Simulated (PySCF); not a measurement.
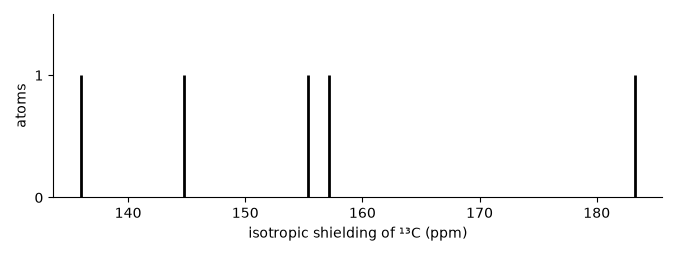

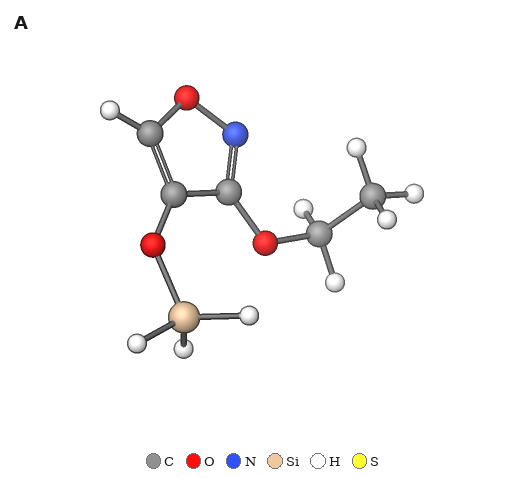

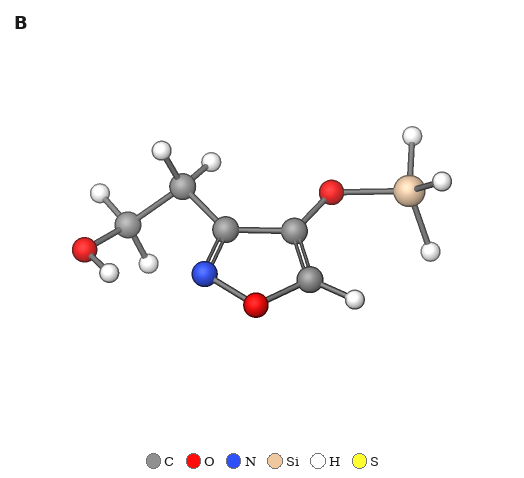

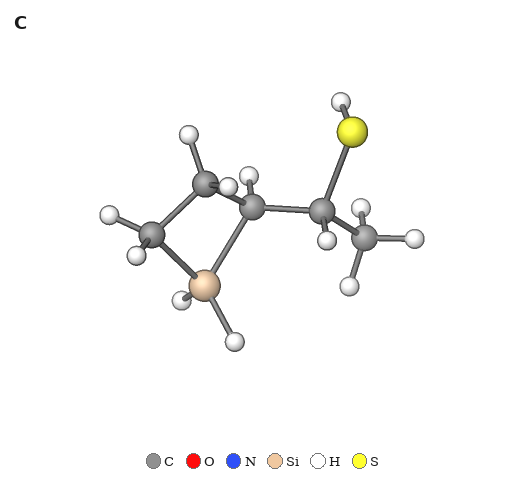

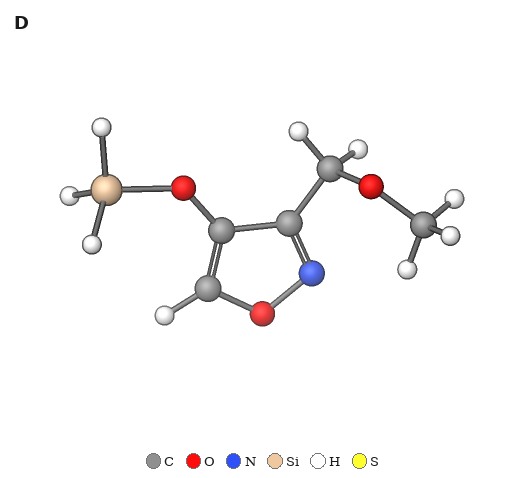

The sticks are computed shieldings of one of the molecules, for one fixed geometry (GFN2-xTB) with near-equal lines merged to their mean. Low shielding means a high chemical shift. Method: GIAO PBE0/pcSseg-1 NMR shielding, non-relativistic, gas phase (PySCF 2.14.0).

Which molecule gives this pattern?

C, `C[C@@H](S)[C@@H]1CC[SiH2]1`. Its 5 C atoms give lines at 136.0, 144.7, 155.3, 157.2, 183.2 ppm.

The geometry is semi-empirical. Around Si such bond lengths and angles can be off by a tenth of an ångström or more and by several degrees, and values that hang on the shape move with them.

Run times: 4 timed runs behind this (PBE0/pcSseg-1 NMR shielding; inputs of 19 atoms) needed 60 s to 1.7 min of wall time each, on one thread of Arm Neoverse N1. The hosts were shared with other jobs.
